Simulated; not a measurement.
# Distances in amorphous Ge₈Sb₈N₅Te₂₀

Amorphous Ge₈Sb₈N₅Te₂₀ at 6.34 g/cm³. 82 atoms were held at 1600 K for 0.7 ps with the machine-learned potential MACE-MP-0b2 and cooled to 300 K within 2.7 ps, a quench that leaves the atoms little time to order. After that cell and atoms were relaxed with PBE+D3(BJ), which took the density from 5.35 to 6.34 g/cm³. g(r) compares the number of pairs at each distance with that of a uniform spread of atoms; distances are smeared by 0.05 Å. Other pairs aren't drawn.

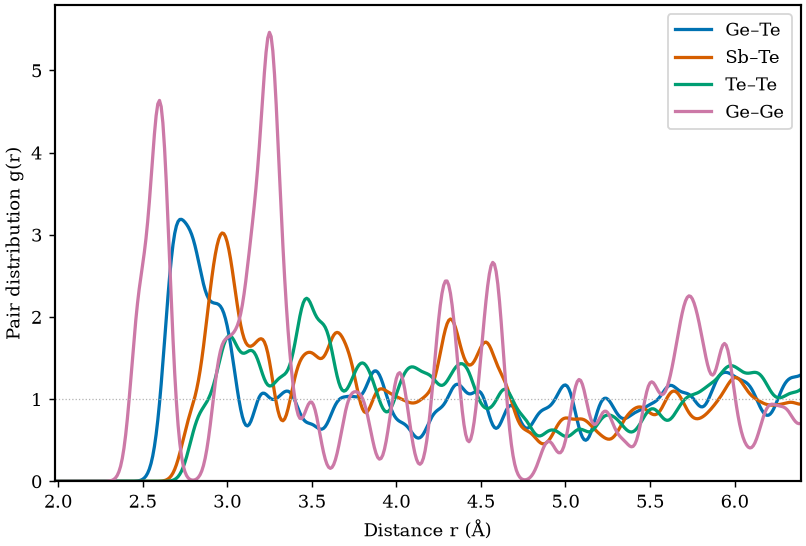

g(r) of Ge–Te peaks at 2.8 Å. The first shell has no sharp end: counted to 3.5 Å, a Ge atom has 3.0 Te neighbours on average, and 0.1 Å less or more makes that 2.9 or 3.2. Its N neighbours aren't counted here. g(r) of Sb–Te peaks at 3.0 Å. The first shell has no sharp end: counted to 3.3 Å, a Sb atom has 2.2 Te neighbours on average, and 0.1 Å less or more makes that 1.8 or 2.4. Its N neighbours aren't counted here. Beyond 6.4 Å, half the width of the box, the cell's own copies would show.

Values given without a source come from calculations.

Cost of the run (cell relaxation, PBE+D3(BJ), Ge8Sb8Te20N5, 82 atoms, k-mesh 1×1×1, cutoff 420 eV): 28 min of wall time on 4 threads of Intel Xeon Platinum 8375C at 2.90GHz (Ice Lake), shared host.
